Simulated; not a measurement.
# ZrB2 (P6/mmm): phonon-mediated transition temperature

What Tc do the phonons of ZrB2 (P6/mmm) give, and how does it depend on μ*? The cell shown first is a relaxed one, from steps not shown here.

Program: an electronic-structure code. Level of theory: DFT PBE, scalar-relativistic, plane waves, PAW; PAW set soft_1. Results are calculated unless marked as measured.

## (1) The cell after earlier relaxation steps

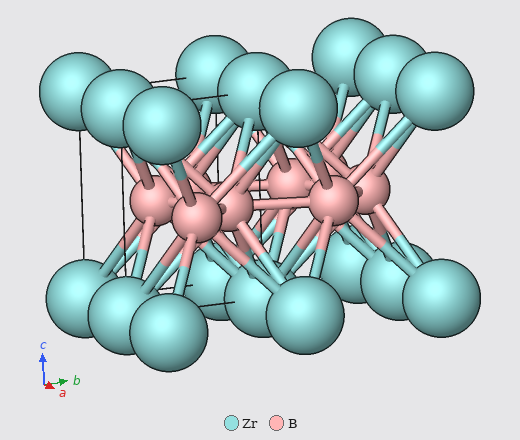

The cell as given, slightly off an axis (zirconium light teal, boron pink). 2×2×1 cells are drawn. Some periodic images of atoms are drawn too.

## (2) Electron–phonon run: q 3×3×3, k 9×9×9, scattering 18×18×12

The run that gives the couplings also evaluates McMillan's and Allen and Dynes's formulas and, where asked, the Eliashberg equations, over a range of μ*.

input.yaml

```yaml
crystal:
  lattice:
    - [3.1715479858, 0.0, 0.0]
    - [-1.5857739929, 2.746641125, 0.0]
    - [0.0, 0.0, 3.5423786531]
  atoms:
    - { symbol: Zr, position: [0.0, 0.0, 0.0] }
    - { symbol: B, position: [0.3333333333, 0.6666666667, 0.5] }
    - { symbol: B, position: [0.6666666667, 0.3333333333, 0.5] }
kpoints:
  mp_grid: { grid: [9, 9, 9] }
hamiltonian:
  xc: pbe
  pseudopotentials: { kind: paw, paw: { folder: soft_1 } }
scf:
  occupations: { method: methfessel_paxton, width: 0.2 }
output:
  eigenvalues: true
phonons:
  method: dfpt
  qmesh: [3, 3, 3]
  temperatures: { t_max: 1000, t_step: 50 }
  qpath:
    path:
      - [[0.0, 0.0, 0.0], [0.5, 0.0, 0.0], [0.33333333, 0.33333333, 0.0], [0.0, 0.0, 0.0], [0.0, 0.0, 0.5], [0.5, 0.0, 0.5], [0.33333333, 0.33333333, 0.5], [0.0, 0.0, 0.5]]
      - [[0.5, 0.0, 0.5], [0.5, 0.0, 0.0]]
    npoints: 6
  electrical_resistivity:
    mesh: [18, 18, 12]
    temperatures: [20.0, 50.0, 80.0, 100.0, 150.0, 200.0, 273.0, 300.0, 400.0, 500.0, 600.0, 800.0]
  superconductivity: { mesh: [18, 18, 12] }
```

The run is started by

```
$ dft run input.yaml --threads 16 --pin off --max-ram 92160MiB --backend cuda --events-out ev --progress --plain --runs-dir out --max-vram 78GiB
```

Numbers of over 12 decimals in the logs are rounded to 6 here.

Output:

```text
Warning: phonons: the dynamical matrix that this run interpolates holds no multipole term above the dipole-dipole one, and a site of this crystal is no centre of inversion, so its interpolated transverse optical and acoustic branches and sound speeds can stay off near Gamma, and the density of states and the thermodynamics with them. What a run solves at a wave vector of phonons.qpoints, Gamma apart, where the deck admits one, is free of this, and under fd what a larger phonons.supercell samples
Engine: dft, aarch64-unknown-linux-gnu
Pseudopotentials: kind: paw
Pseudopotential: Zr, paw, valence charge 12, recommended cutoff 420 eV (normal), soft_1/Zr.paw
Pseudopotential: B, paw, valence charge 3, recommended cutoff 420 eV (normal), soft_1/B.paw
Functional definition: PBE
  parameter kappa = 0.804
  parameter beta = 0.066725
  exchange = pbe_x(kappa = kappa, mu = beta*pi^2/3)
  correlation = pbe_c(beta = beta)
[...]
Crystal: 3 atoms, lattice volume = 30.858 Å³
Basis set: ecut = 420 eV, 575 PW (Γ), exchange–correlation on 48×48×48 points (8 copies of the dense FFT grid, shifted against one another)
Bands: 13, of which v1, the nominal top of the filled ones, is band 9 counted from 1 (8 counted from 0)
Symmetry: 24 space group operations
k-points: 60 of 729
Non-local potential: Zr, projectors of the file, l = 0: 3, l = 1: 2, l = 2: 2, l = 3: 1
Non-local potential: B, projectors of the file, l = 0: 2, l = 1: 2, l = 2: 1
PAW form: soft (Blöchl's): semilocal exchange-correlation on the pseudo side does not see the compensation charge
PAW one-centre angular grid: Zr, 590 points (default); XC on 64 Gauss nodes
PAW one-centre angular grid: B, 110 points (default); XC on 64 Gauss nodes
Initial density: superposition of atomic densities (chi_scale 0.1, normalization cell, long waves kept (reshape's long-wave potential 0.00 eV rms))
Initial wavefunctions: pseudopotential atomic-orbital guess
[...]
Functional: x = pbe(κ = 0.804, μ = 0.219515), c = pbe(β = 0.066725)
SCF iter   1: F=—  HF=-4499.297829 eV  |F-HF|=—  |Δ(HF+E_count)|=         —  Δρ=5.67e-2  dr2=1.86e0  ethr=3.10e-3  ⟨swp⟩=5.0  Hψ=3824  notcnv=0
preconditioner: auto → none  [metal: Δε(μ)=0.024 eV  Ē_g=17.005 eV  σ=0.200 eV  W_gap=0.10  n_scr=8 (ndim 8)  ℏωp=26.7 eV  f_vac=0.000  D(μ)=0.64/eV (n_scr^D=2)  sad-step TF]
SCF iter   2: F=—  HF=-4498.850406 eV  |F-HF|=—  |Δ(HF+E_count)|=   4.47e-1  S|Δr|=    0.00e0  Δρ=2.80e-2  dr2=4.06e-1  ethr=3.10e-3  ⟨swp⟩=2.3  Hψ=1582  notcnv=0
[...]
SCF iter   8: F=-4498.738022 eV  HF=-4498.738022 eV  |F-HF|=0.00e0  |Δ(HF+E_count)|=  3.27e-11  S|Δr|=    0.00e0  Δρ=1.37e-7  dr2=3.09e-12  ethr=1.00e-12  ⟨swp⟩=3.9  Hψ=3562  notcnv=0
SCF 1 converged in 8 iterations: F = -4498.738022 eV  dr2 = 3.09e-12
  greatest PAW one-centre occupation: 0.997 electrons in one spin orbital (limit 2), on the Zr atom at site 0 (counted from 0), in its partial waves of l = 0
[...]
iter 1 solved again at ethr=8.48e-8 eV; its pass at ethr=3.10e-3 eV (dr2=1.53e-5 eV) is discarded
SCF iter   1: F=—  HF=-4498.738014 eV  |F-HF|=—  |Δ(HF+E_count)|=         —  Δρ=1.38e-6  dr2=2.85e-10  ethr=8.48e-8  ⟨swp⟩=3.0  Hψ=6152  notcnv=0
eigensolver tolerance schedule: the retry pair's looser diagonalisation over-reported the residual by 53604.08 of it (diagonalisation noise at an unbounded share of the residual, at the tolerance the schedule requests for it); recorded, not acted on — ethr = c·dr2/N_el stays at c = 1.0e-1
preconditioner: auto → none  [metal: Δε(μ)=0.116 eV  Ē_g=8.825 eV  σ=0.200 eV  W_gap=0.47  n_scr=8 (ndim 8)  ℏωp=21.1 eV  f_vac=0.000  D(μ)=0.56/eV (n_scr^D=2)]
SCF iter   2: F=—  HF=-4498.738022 eV  |F-HF|=—  |Δ(HF+E_count)|=   8.03e-6  S|Δr|=    0.00e0  Δρ=9.71e-7  dr2=1.93e-10  ethr=1.58e-12  ⟨swp⟩=3.0  Hψ=1733  notcnv=0
[...]
SCF iter   4: F=-4498.738022 eV  HF=-4498.738022 eV  |F-HF|=4.55e-12  |Δ(HF+E_count)|=  2.73e-11  S|Δr|=    0.00e0  Δρ=1.94e-7  dr2=5.11e-12  ethr=1.00e-12  ⟨swp⟩=1.8  Hψ=1999  notcnv=0
SCF 2 converged in 4 iterations: F = -4498.738022 eV  dr2 = 5.11e-12
[...]
SCF 3 converged in 8 iterations: F = -4498.738022 eV  dr2 = 3.05e-12
[...]
SCF converged after 8 iterations
[...]
mean free path at 50 K (of a tensor a third of its trace): 12846 nm by what each carries, 10320 by the Fermi surface alone
  Hall coefficient in a weak field at 50 K (a third of the trace): -2.653e-9 m³/C (as a tensor it moves by 10.4 % between the two finest meshes); by each state's relaxation time: -2.752e-9 m³/C; by a constant relaxation time: -2.042e-9 m³/C
  mean free path at 80 K (of a tensor a third of its trace): 1518 nm by what each carries, 1236 by the Fermi surface alone
  Hall coefficient in a weak field at 80 K (a third of the trace): -2.537e-9 m³/C (as a tensor it moves by 6.0 % between the two finest meshes); by each state's relaxation time: -2.510e-9 m³/C; by a constant relaxation time: -2.044e-9 m³/C
  mean free path at 100 K (of a tensor a third of its trace): 688 nm by what each carries, 575 by the Fermi surface alone
  Hall coefficient in a weak field at 100 K (a third of the trace): -2.457e-9 m³/C (as a tensor it moves by 5.3 % between the two finest meshes); by each state's relaxation time: -2.387e-9 m³/C; by a constant relaxation time: -2.046e-9 m³/C
  mean free path at 150 K (of a tensor a third of its trace): 221 nm by what each carries, 196 by the Fermi surface alone
  Hall coefficient in a weak field at 150 K (a third of the trace): -2.303e-9 m³/C (as a tensor it moves by 3.9 % between the two finest meshes); by each state's relaxation time: -2.196e-9 m³/C; by a constant relaxation time: -2.050e-9 m³/C
  mean free path at 200 K (of a tensor a third of its trace): 116 nm by what each carries, 105 by the Fermi surface alone
  Hall coefficient in a weak field at 200 K (a third of the trace): -2.213e-9 m³/C (as a tensor it moves by 2.9 % between the two finest meshes); by each state's relaxation time: -2.100e-9 m³/C; by a constant relaxation time: -2.053e-9 m³/C
  mean free path at 273 K (of a tensor a third of its trace): 63.0 nm by what each carries, 58.9 by the Fermi surface alone
  Hall coefficient in a weak field at 273 K (a third of the trace): -2.132e-9 m³/C (as a tensor it moves by 2.3 % between the two finest meshes); by each state's relaxation time: -2.022e-9 m³/C; by a constant relaxation time: -2.057e-9 m³/C
  mean free path at 300 K (of a tensor a third of its trace): 53.4 nm by what each carries, 50.2 by the Fermi surface alone
  Hall coefficient in a weak field at 300 K (a third of the trace): -2.112e-9 m³/C (as a tensor it moves by 2.2 % between the two finest meshes); by each state's relaxation time: -2.002e-9 m³/C; by a constant relaxation time: -2.058e-9 m³/C
  mean free path at 400 K (of a tensor a third of its trace): 33.8 nm by what each carries, 32.4 by the Fermi surface alone
  Hall coefficient in a weak field at 400 K (a third of the trace): -2.070e-9 m³/C (as a tensor it moves by 1.6 % between the two finest meshes); by each state's relaxation time: -1.963e-9 m³/C; by a constant relaxation time: -2.060e-9 m³/C
  mean free path at 500 K (of a tensor a third of its trace): 24.9 nm by what each carries, 24.0 by the Fermi surface alone
  Hall coefficient in a weak field at 500 K (a third of the trace): -2.061e-9 m³/C (as a tensor it moves by 1.0 % between the two finest meshes); by each state's relaxation time: -1.952e-9 m³/C; by a constant relaxation time: -2.059e-9 m³/C
  mean free path at 600 K (of a tensor a third of its trace): 19.8 nm by what each carries, 19.2 by the Fermi surface alone
  Hall coefficient in a weak field at 600 K (a third of the trace): -2.063e-9 m³/C (as a tensor it moves by 1.2 % between the two finest meshes); by each state's relaxation time: -1.951e-9 m³/C; by a constant relaxation time: -2.052e-9 m³/C
  mean free path at 800 K (of a tensor a third of its trace): 14.1 nm by what each carries, 13.7 by the Fermi surface alone
  Hall coefficient in a weak field at 800 K (a third of the trace): -2.064e-9 m³/C (as a tensor it moves by 3.0 % between the two finest meshes); by each state's relaxation time: -1.941e-9 m³/C; by a constant relaxation time: -2.020e-9 m³/C
  the resistivity times a path that all electrons share, by the Fermi surface of the deck's mesh alone (a third of the trace): 2.564e-15 Ω·m²
  not converged in the mesh (λ; λ_tr; the resistivity at 20 K by 86.37 %; the resistivity at 50 K by 122.25 %; the resistivity at 80 K by 109.67 %; the resistivity at 100 K by 103.25 %; the resistivity at 150 K by 94.09 %; the resistivity at 200 K by 87.21 %; the resistivity at 273 K by 80.06 %; the resistivity at 300 K by 78.17 %; the resistivity at 400 K by 73.15 %; the resistivity at 500 K by 69.75 %; the resistiv [...]
  vibrations of 27 cells: unjudged by the run; compare a larger repeat
  the changes of the potential over all sites missed a rigid shift's by 0.00 % (the site terms' by 0.00 %)
  at the force constants' own smearing the fine mesh and the k-points of their solves give squared frequencies that differ by 8.3 % of the larger at the most, at (0, 0, 0)
--- Superconductivity: potentials and phonons of a 3×3×3 supercell ---
           mesh         λ    ħω_log (meV)  μ* declared at (meV)
       18×18×12    0.1047          44.062               55.548
          9×9×6    0.1207          41.131               52.673
  λ by the species' shares of the modes' patterns: Zr 0.0539, B 0.0508
  with the Fermi level up to 96.8 meV (the hardest mode) off, states and modes as they are: density of states 0.1103 to 0.1523 /eV of one spin and cell, λ 0.0882 to 0.1290
  transition temperature on the deck's mesh (K), isotropic and anisotropic, restricted to the Fermi surface (FSR) and over the full bandwidth (FBW), and the last with the density of states resolved in a narrower window:
        μ*   McMillan   Allen–Dynes      iso. FSR      iso. FBW    aniso. FSR    aniso. FBW  narrow window
      0.08      0.000         0.000    none_found    none_found    none_found    none_found     none_found
      0.10          -             -    none_found    none_found    none_found    none_found     none_found
      0.12          -             -    none_found    none_found    none_found    none_found     none_found
      0.13          -             -    none_found    none_found    none_found    none_found     none_found
      0.14          -             -    none_found    none_found    none_found    none_found     none_found
      0.16          -             -    none_found    none_found    none_found    none_found     none_found
      0.20          -             -    none_found    none_found    none_found    none_found     none_found
  none_found: no transition down to 0.1 K
  isotope coefficients −∂ln Tc/∂ln M under μ* = 0.13, the force constants as they are, of the isotropic transitions restricted to the Fermi surface and over the full bandwidth: Zr - and -, B - and -
  not converged in the mesh (λ): between neighbouring meshes, the two finest first, λ moves by 15.36 % and the anisotropic transition temperature over the full bandwidth at μ* = 0.13 by nothing (neither mesh has one); converged means that the two finest part by at most 2.00 % and 5.00 %
  vibrations of 27 cells: unjudged by the run; compare a larger repeat
  the changes of the potential over all sites missed a rigid shift's by 0.00 % (the site terms' by 0.00 %)
  at the force constants' own smearing the fine mesh and the k-points of their solves give squared frequencies that differ by 8.3 % of the larger at the most, at (0, 0, 0)
```

It took 19 s on 1 × NVIDIA GB200 with 16 threads of Arm Neoverse V2, shared host; peak memory 3 GiB.

In the SCF lines HF is the Harris–Foulkes energy and dr2 the Hartree energy of the density residual, in eV; the loop may stop once dr2 is under the threshold and the program's other checks hold. Hψ counts applications of the Hamiltonian.

This step gave:

* volume per atom: 10.29 Å³/atom
* metallic on mesh: yes
* gap on the k-mesh: 0 eV
* zero-point energy: 0.2660 eV/cell
* share of imaginary modes in the plain interpolation between solved wavevectors: 0
* highest frequency, solved or plainly interpolated: 774.9 cm⁻¹
* Debye temperature (second moment): 959 K
* resistivity at 300 K: 5.168 μΩ cm, mean of the axes
* coupling constant λ: 0.1047
* density of states at the Fermi level: 0.1261 states/eV a spin and cell
* log mean phonon energy ħω_log: 44.06 meV
* transport coupling constant λ_tr: 0.1053, 0.1053, 0.1165 (xx, yy, zz)
* Drude plasma energy: 4.345, 4.345, 3.97 eV (xx, yy, zz)
* resistivity times mean free path: 24.38, 24.38, 28.15 × 10⁻¹⁶ Ω m² (xx, yy, zz)
* second-moment phonon energy ħω₂: 55.55 meV

An empty cell: under 1 mK by a formula, or no transition down to the floor of the Eliashberg search. Transition temperatures:

| μ* | McMillan Tc (K) | Allen–Dynes Tc (K) |
| --- | --- | --- |
| 0.08 | - | - |
| 0.1 | - | - |
| 0.12 | - | - |
| 0.13 | - | - |
| 0.14 | - | - |
| 0.16 | - | - |
| 0.2 | - | - |

## (3) Resistivity: q 6×6×4, k 12×12×12, scattering 24×24×16

The next rung changes the q mesh, which sets the reach of the force constants and couplings; the k mesh of the density and its response; the scattering mesh, which samples the Fermi surface.

Edit input.yaml of step 2 so:

```diff
@@ -10,3 +10,3 @@
 kpoints:
-  mp_grid: { grid: [9, 9, 9] }
+  mp_grid: { grid: [12, 12, 12] }
 hamiltonian:
@@ -20,3 +20,3 @@
   method: dfpt
-  qmesh: [3, 3, 3]
+  qmesh: [6, 6, 4]
   temperatures: { t_max: 1000, t_step: 50 }
@@ -28,4 +28,4 @@
   electrical_resistivity:
-    mesh: [18, 18, 12]
+    mesh: [24, 24, 16]
     temperatures: [20.0, 50.0, 80.0, 100.0, 150.0, 200.0, 273.0, 300.0, 400.0, 500.0, 600.0, 800.0]
-  superconductivity: { mesh: [18, 18, 12] }
+  superconductivity: { mesh: [24, 24, 16] }
```

Output:

```text
[...]
Crystal: 3 atoms, lattice volume = 30.858 Å³
Basis set: ecut = 420 eV, 575 PW (Γ), exchange–correlation on 48×48×48 points (8 copies of the dense FFT grid, shifted against one another)
Bands: 13, of which v1, the nominal top of the filled ones, is band 9 counted from 1 (8 counted from 0)
Symmetry: 24 space group operations
k-points: 133 of 1728
[...]
SCF iter   1: F=—  HF=-4499.310950 eV  |F-HF|=—  |Δ(HF+E_count)|=         —  Δρ=5.66e-2  dr2=1.85e0  ethr=3.10e-3  ⟨swp⟩=5.0  Hψ=8454  notcnv=0
[...]
SCF iter   2: F=—  HF=-4498.853788 eV  |F-HF|=—  |Δ(HF+E_count)|=   4.57e-1  S|Δr|=    0.00e0  Δρ=2.67e-2  dr2=3.94e-1  ethr=3.10e-3  ⟨swp⟩=2.6  Hψ=4351  notcnv=0
[...]
SCF iter   9: F=-4498.750021 eV  HF=-4498.750021 eV  |F-HF|=0.00e0  |Δ(HF+E_count)|=  9.09e-13  S|Δr|=    0.00e0  Δρ=3.00e-8  dr2=1.70e-13  ethr=1.00e-12  ⟨swp⟩=5.1  Hψ=7821  notcnv=0
SCF 1 converged in 9 iterations: F = -4498.750021 eV  dr2 = 1.70e-13
[...]
SCF iter   2: F=—  HF=-4498.750021 eV  |F-HF|=—  |Δ(HF+E_count)|=   8.62e-6  S|Δr|=    0.00e0  Δρ=9.31e-7  dr2=1.73e-10  ethr=1.57e-12  ⟨swp⟩=3.0  Hψ=3948  notcnv=0
[...]
SCF iter   5: F=-4498.750021 eV  HF=-4498.750021 eV  |F-HF|=6.37e-12  |Δ(HF+E_count)|=  2.73e-12  S|Δr|=    0.00e0  Δρ=2.35e-7  dr2=8.87e-12  ethr=1.00e-12  ⟨swp⟩=1.8  Hψ=2439  notcnv=0
SCF 2 converged in 5 iterations: F = -4498.750021 eV  dr2 = 8.87e-12
[...]
SCF 3 converged in 9 iterations: F = -4498.750021 eV  dr2 = 1.71e-13
[...]
SCF converged after 9 iterations
[...]
vibrations of 144 cells: unjudged by the run; compare a larger repeat
[...]
--- Superconductivity: potentials and phonons of a 6×6×4 supercell ---
           mesh         λ    ħω_log (meV)  μ* declared at (meV)
       24×24×16    0.1154          44.174               55.506
        12×12×8    0.0954          43.635               55.395
          6×6×4    0.1160          46.230               57.292
  λ by the species' shares of the modes' patterns: Zr 0.0595, B 0.0559
[...]
0.08      0.000         0.000    none_found    none_found    none_found    none_found     none_found
      0.10      0.000         0.000    none_found    none_found    none_found    none_found     none_found
      0.12          -             -    none_found    none_found    none_found    none_found     none_found
      0.13          -             -    none_found    none_found    none_found    none_found     none_found
      0.14          -             -    none_found    none_found    none_found    none_found     none_found
      0.16          -             -    none_found    none_found    none_found    none_found     none_found
      0.20          -             -    none_found    none_found    none_found    none_found     none_found
  none_found: no transition down to 0.1 K
[...]
vibrations of 144 cells: unjudged by the run; compare a larger repeat
[...]
```

Run time: 2.1 min. Hardware: 1 × NVIDIA GB200 with 16 threads; peak memory 11 GiB.

Numbers from this step:

- zero-point energy: 0.2674 eV/cell
- highest frequency, solved or plainly interpolated: 782.8 cm⁻¹
- Debye temperature (second moment): 964 K
- resistivity at 300 K: 5.094 μΩ cm, mean of the axes
- coupling constant λ: 0.1154
- density of states at the Fermi level: 0.1389 states/eV a spin and cell
- log mean phonon energy ħω_log: 44.17 meV
- transport coupling constant λ_tr: 0.1137, 0.1137, 0.1271 (xx, yy, zz)
- Drude plasma energy: 4.547, 4.547, 4.186 eV (xx, yy, zz)
- resistivity times mean free path: 22.01, 22.01, 25.87 × 10⁻¹⁶ Ω m² (xx, yy, zz)
- second-moment phonon energy ħω₂: 55.51 meV

An empty cell: under 1 mK by a formula, or no transition down to the floor of the Eliashberg search. Transition temperatures:

| μ* | McMillan Tc (K) | Allen–Dynes Tc (K) |
| --- | --- | --- |
| 0.08 | - | - |
| 0.1 | - | - |
| 0.12 | - | - |
| 0.13 | - | - |
| 0.14 | - | - |
| 0.16 | - | - |
| 0.2 | - | - |

(Continued in part 2 of 2.)

[Logs are printed without paths, hosts, clocks, repeated set-up lines and the standing remarks that a program may print on its own settings, such as how far it seeks lower states.]

[Hosts, paths, dates, database ids (printed as entryN), source tags and the programs' standing remarks are cut or masked in the printed files.]
